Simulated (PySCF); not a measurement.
**C₆H₄BrOP (SMILES C#Cc1pc(C)oc1Br): density, localisation and related maps**

The calculation's input:

```
{"job": {"kind": "uv", "xc": "CAM-B3LYP", "basis": "def2-SVPD", "nstates": 8, "ntriplets": 3}, "charge": 0, "multiplicity": 1}
C      3.735713    -0.571304    -0.257477
C      2.553568    -0.380952    -0.164257
C      1.169803    -0.170908    -0.069319
P     -0.095074    -1.225507    -0.770577
C     -1.259706    -0.139799    -0.118085
C     -2.745814    -0.201873    -0.214896
O     -0.754848     0.909139     0.558494
C      0.577756     0.875364     0.575842
Br     1.409204     2.284444     1.500235
H      4.769504    -0.729645    -0.332934
H     -3.185040     0.529444     0.459425
H     -3.074853     0.017292    -1.230618
H     -3.104601    -1.195209     0.046440
```

Command:

```sh
OMP_NUM_THREADS=1 python probes_run.py task.json out
```

Geometry: GFN2-xTB.

Theory: CAM-B3LYP/def2-SVPD, SCF density, gas phase (PySCF).

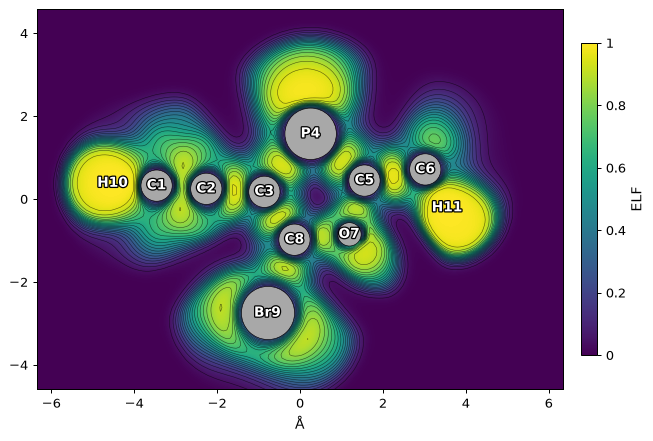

Figure 1. Electron localisation function on the plane of atoms C2, C3 and C8. Grey discs cover the atomic cores.

Question: Describe what can be read from this map.

Answer:
- The plane passes through C, P, O, Br and H nuclei.
- C–C (1.20 Å): the ELF peaks at about 0.85 between the atoms (a short, multiple covalent bond).
- C–O (1.33 Å): the ELF peaks at about 0.90 between the atoms, as expected for a polar covalent bond.
- C–P (1.72 Å): the ELF peaks at about 0.95 between the atoms, as expected for localised, covalent bonding.
- C–Br (1.88 Å): the ELF peaks at about 0.90 between the atoms (a covalent bond).
- C–H (1.05 Å): the ELF climbs to about 1 towards the hydrogen, as it does in any bond to H: a covalent bond by its length.
- The ELF also peaks beside Br9, O7 and P4, away from the bonds: lone-pair regions.

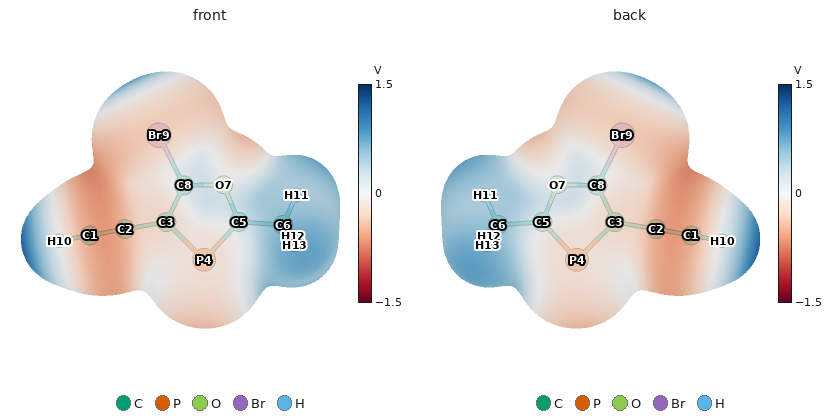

Figure 2. The electrostatic potential painted on the density surface at 0.001 e/bohr³, seen from the front and from behind; red is negative and blue positive.

Question: Where is the surface potential most negative and most positive?

Answer: The most negative region (about −0.7 V) lies over C1, C2 and Br9, the most positive (about +1.2 V) over H10. Br9 shows a σ-hole: about +0.8 V at the tip opposite its bond, against about −0.4 V on its flanks.

Timing: the TDDFT CAM-B3LYP/def2-SVPD run behind this (13 atoms in its input) took 67 s of wall time on one thread (processor not recorded).
